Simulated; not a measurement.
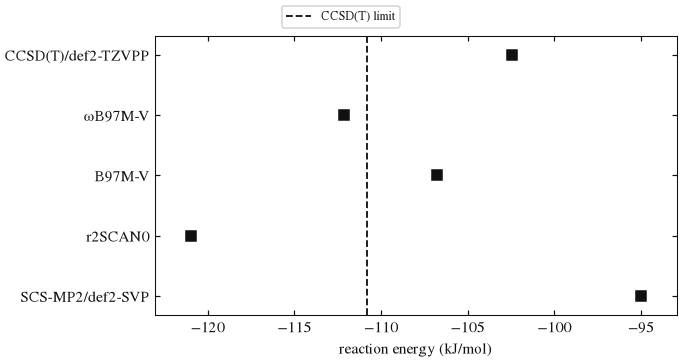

Electronic reaction energy of InSiH₃OF₂ ([F][In]([F])[O][SiH3]) + HI (I) → InIF₂ ([F][In]([F])[I]) + SiH₄O (O[SiH3]) (SMILES in brackets) at several levels (functionals in def2-TZVPP unless a basis is named), isolated molecules at PBE0-D4 triple-zeta geometries, minima by their frequencies, no zero-point or thermal terms. The line is frozen-core CCSD(T) at the basis limit (MP2 extrapolated from triple and quadruple zeta, plus CCSD(T) less MP2 in a smaller set). No dispersion term is added to r2SCAN0. The distance of CCSD(T)/def2-TZVPP and SCS-MP2/def2-SVP to the limit includes basis error. Core potentials past Kr. The limit lies 8.3 kJ/mol from CCSD(T)/def2-TZVPP, so the line itself is uncertain by a part of that.

### Which level comes closest to the line (CCSD(T) limit), and which misses most?

Closest ωB97M-V (−112.1 kJ/mol), against −110.8 kJ/mol; farthest SCS-MP2/def2-SVP (−95.0 kJ/mol).

### What do zero-point energy and temperature add?

Zero-point change 12.3 kJ/mol; at 298.15 K and 1 bar the CCSD(T) limit plus thermal terms gives an enthalpy of reaction of −101.0 and a free energy of −99.7 kJ/mol (harmonic PBE0-D4 modes, ideal gas).

Caveats: outer-core shells are correlated without core-valence functions, which makes the correlated values less sure; spin-orbit coupling is left out, and with In and I it can shift these values; one conformer of each flexible molecule.
